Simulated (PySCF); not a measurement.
# One shape, several levels: ScNH3ClO (SMILES [NH2][Sc]([OH])[Cl])

Aim: a comparison of 6 runs (HF/STO-3G, HF/def2-SVP, B3LYP/6-31G, B2PLYP/def2-SVP, PBE0/def2-SVP, B3LYP/6-31G*) of ScNH3ClO. The job is set up through a Python script.

The calculation is run with PySCF 2.14.0.

### Step 1. Starting point

The species is ScNH3ClO (7 atoms), meant as a singlet with charge 0. SMILES: `[NH2][Sc]([OH])[Cl]`. The shape is that of a PBE0-D4/def2-TZVP optimisation. This is one conformer, not always the lowest.

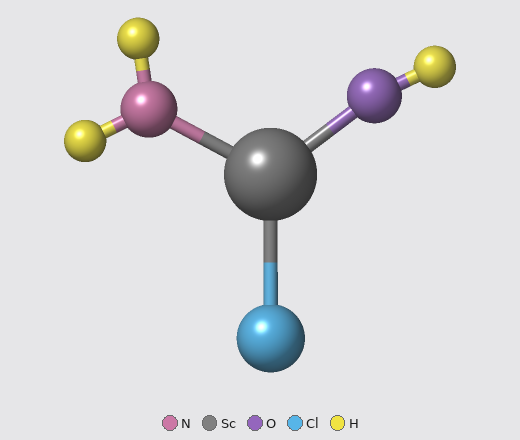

Viewed from a chosen angle; nitrogen pink, scandium grey, oxygen purple, chlorine blue, hydrogen yellow.

### Step 2. Energy and forces at HF/STO-3G (run 1)

Contents of mol.xyz:

```xyz
7
ClH3NOSc
N     -0.715800     1.249200    -0.062200
Sc    -0.029000    -0.581900    -0.228700
O      1.509800    -0.922800     0.742800
Cl    -1.189900    -2.075800    -1.587100
H     -1.543800     1.607300    -0.522700
H     -0.317500     1.998200     0.489000
H      2.286200    -1.274100     1.169000
```

Contents of run.py:

```python
# [NH2][Sc]([OH])[Cl]
from pyscf import gto

mol = gto.M(
    atom='mol.xyz',
    max_memory=1860,
    verbose=4,
    spin=0,
    charge=0,
    basis='sto-3g',
)

hf = mol.RHF()
hf.conv_tol = 1e-10
hf.kernel()
if not hf.converged:
    hf = hf.newton().run(hf.mo_coeff, hf.mo_occ)

e_final = hf.e_tot
print(f'total energy: {e_final:.8f} hartree')
grad = hf.nuc_grad_method().kernel()
hf.analyze()
```

Run with:

```bash
$ OMP_NUM_THREADS=1 python run.py
```

Standard output:

```text
PySCF version 2.14.0

[... 77 lines left out ...]
Total Energy =                       -1336.354179495680683
[... 10 lines left out ...]
MO #4   energy= -18.9203194853309  occ= 2
[... 8 lines left out ...]
MO #13  energy= -2.62414632279824  occ= 2
[... 8 lines left out ...]
MO #22  energy= -0.448245260747709 occ= 2
[... 8 lines left out ...]
MO #31  energy= 0.315130796438464  occ= 0
[... 8 lines left out ...]
MO #40  energy= 0.92843850818684   occ= 0
[... 50 lines left out ...]
Dipole moment(X, Y, Z, Debye):  1.96223,  1.52881,  1.93998
```

It took 4.2 s on 1 thread of Intel Xeon at 2.70GHz, shared host; peak memory 0.12 GiB.

### Step 3. Energy and gradient at HF/def2-SVP (run 2)

Contents of input.py:

```python
import pyscf.grad
from pyscf import gto

system = gto.M(
    atom=[
    ('N', (-0.715800, 1.249200, -0.062200)),
    ('Sc', (-0.029000, -0.581900, -0.228700)),
    ('O', (1.509800, -0.922800, 0.742800)),
    ('Cl', (-1.189900, -2.075800, -1.587100)),
    ('H', (-1.543800, 1.607300, -0.522700)),
    ('H', (-0.317500, 1.998200, 0.489000)),
    ('H', (2.286200, -1.274100, 1.169000)),
],
    verbose=3,
    max_memory=1860,
    spin=0,
    charge=0,
    basis='def2-svp',
)

calc0 = system.RHF()
calc0.conv_tol = 1e-10
calc0.kernel()
if not calc0.converged:
    calc0 = calc0.newton().run(calc0.mo_coeff, calc0.mo_occ)

etot = calc0.e_tot
print('E(%s) = %.9f' % ('HF', etot))
grad = calc0.Gradients().kernel()
calc0.analyze()
```

Run with:

```bash
$ OMP_NUM_THREADS=1 python input.py
```

Standard output:

```text
converged SCF energy = -1350.17958798288
[... 23 lines left out ...]
MO #12  energy= -7.97057817024944  occ= 2
[... 15 lines left out ...]
MO #28  energy= -0.385955464499536 occ= 2
[... 15 lines left out ...]
MO #44  energy= 0.658654522590827  occ= 0
[... 15 lines left out ...]
MO #60  energy= 1.14737077656785   occ= 0
[... 15 lines left out ...]
MO #76  energy= 1.90828204152506   occ= 0
[... 15 lines left out ...]
MO #92  energy= 4.22108482546003   occ= 0
[... 8 lines left out ...]
Dipole moment(X, Y, Z, Debye):  1.69853,  1.51672,  1.74846
```

Wall time 9.3 s (1 thread of Intel Xeon at 2.70GHz, shared host); peak memory 0.19 GiB.

### Step 4. Energy and forces at B3LYP/6-31G (run 3)

Contents of run.py:

```python
from pyscf import gto, dft

system = gto.M(
    atom=[
    ('N', (-0.715800, 1.249200, -0.062200)),
    ('Sc', (-0.029000, -0.581900, -0.228700)),
    ('O', (1.509800, -0.922800, 0.742800)),
    ('Cl', (-1.189900, -2.075800, -1.587100)),
    ('H', (-1.543800, 1.607300, -0.522700)),
    ('H', (-0.317500, 1.998200, 0.489000)),
    ('H', (2.286200, -1.274100, 1.169000)),
],
    verbose=4,
    spin=0,
    basis='6-31g',
    max_memory=1860,
)

mf = dft.RKS(system, xc='b3lyp')
mf.conv_tol = 1e-10
mf.grids.level = 5
mf.kernel()
if not mf.converged:
    mf = mf.newton().run(mf.mo_coeff, mf.mo_occ)

etot = mf.e_tot
print(f'total energy: {etot:.8f} hartree')
grad = mf.nuc_grad_method().kernel()
mf.analyze()
```

Run with:

```bash
$ OMP_NUM_THREADS=1 python run.py
```

Standard output:

```text
PySCF version 2.14.0

[... 100 lines left out ...]
Two-electron Coulomb Energy =          835.861864512526950
[... 14 lines left out ...]
MO #12  energy= -7.16541255762497  occ= 2
[... 12 lines left out ...]
MO #25  energy= -0.310471520817158 occ= 2
[... 12 lines left out ...]
MO #38  energy= 0.146014115217821  occ= 0
[... 12 lines left out ...]
MO #51  energy= 0.702093994305415  occ= 0
[... 12 lines left out ...]
MO #64  energy= 1.56579536063538   occ= 0
[... 74 lines left out ...]
Dipole moment(X, Y, Z, Debye):  2.06781,  2.28194,  2.28448
```

Run time: 27 s. Hardware: 1 thread of Intel Xeon at 2.70GHz, shared host; peak memory 0.64 GiB.

Runs 4 to 5 aren't shown in full; the table further down has their settings and results.

### Step 5. Energy and forces at B3LYP/6-31G(d) (Cartesian functions) (run 6)

Contents of job.py:

```python
from pyscf import gto, dft

molecule = gto.Mole()
molecule.atom = '''
N       -0.715800       1.249200      -0.062200
Sc      -0.029000      -0.581900      -0.228700
O        1.509800      -0.922800       0.742800
Cl      -1.189900      -2.075800      -1.587100
H       -1.543800       1.607300      -0.522700
H       -0.317500       1.998200       0.489000
H        2.286200      -1.274100       1.169000
'''
molecule.basis = '6-31g*'
molecule.spin = 0
molecule.verbose = 4
molecule.cart = True
molecule.max_memory = 1860
molecule.build()

mf = dft.RKS(molecule, xc='b3lyp')
mf.conv_tol = 1e-10
mf.grids.level = 5
mf.kernel()
if not mf.converged:
    mf = mf.newton().run(mf.mo_coeff, mf.mo_occ)

energy = mf.e_tot
print('E(%s) = %.9f' % ('B3LYP', energy))
grad = mf.nuc_grad_method().kernel()
mf.analyze()
```

Run with:

```bash
$ OMP_NUM_THREADS=1 python job.py
```

Standard output:

```text
PySCF version 2.14.0

[... 108 lines left out ...]
MO #4   energy= -17.6265632800118  occ= 2
[... 17 lines left out ...]
MO #22  energy= -0.357543196784524 occ= 2
[... 17 lines left out ...]
MO #40  energy= 0.159064315138616  occ= 0
[... 17 lines left out ...]
MO #58  energy= 0.90086127603909   occ= 0
[... 17 lines left out ...]
MO #76  energy= 1.81098148015275   occ= 0
[... 17 lines left out ...]
MO #94  energy= 4.29916203815833   occ= 0
[... 104 lines left out ...]
Dipole moment(X, Y, Z, Debye):  1.90946,  2.03220,  2.08264
```

Wall time 40 s (1 thread of Intel Xeon at 2.70GHz, shared host); peak memory 0.92 GiB.

### Step 6. The series

```
run                               level  integration grid      task   energy (Eh)  dipole moment (D)  HOMO energy (eV)  LUMO energy (eV)  wall time
  1                           HF/STO-3G                 –  gradient  -1336.354179               3.15             -8.56              4.45      4.2 s
  2                         HF/def2-SVP                 –  gradient  -1350.179588               2.87            -10.50              0.86      9.3 s
  3                         B3LYP/6-31G                 5  gradient  -1352.801935               3.83             -6.87             -2.02       27 s
  4                     B2PLYP/def2-SVP                 5    energy  -1352.078354               2.94             -8.31             -0.60       21 s
  5                       PBE0/def2-SVP                 5  gradient  -1352.046938               3.05             -7.07             -1.54       30 s
  6  B3LYP/6-31G* (Cartesian functions)                 5  gradient  -1352.834663               3.48             -6.80             -1.92       40 s
```

### Step 7. Summary of results

| quantity | value |
| --- | --- |
| run 6: total energy | -1352.83466 Eh |
| run 6: dipole moment | 3.48 D |
| run 6: HOMO energy | -6.80 eV |
| run 6: LUMO energy | -1.92 eV |
| run 6: HOMO–LUMO gap | 4.88 eV |
| run 6: largest force on an atom | 0.628 eV/Å |

The dipole moment (its size) runs from 2.87 D (HF/def2-SVP) to 3.83 D (B3LYP/6-31G). The two ends differ in method and basis. The HOMO–LUMO gap runs from 4.85 eV (B3LYP/6-31G) to 13.02 eV (HF/STO-3G). Totals of different functionals can't be ranked against each other. In run 1 the basis is minimal, so the values are rough. All runs together took 2.2 min, the longest 40 s.
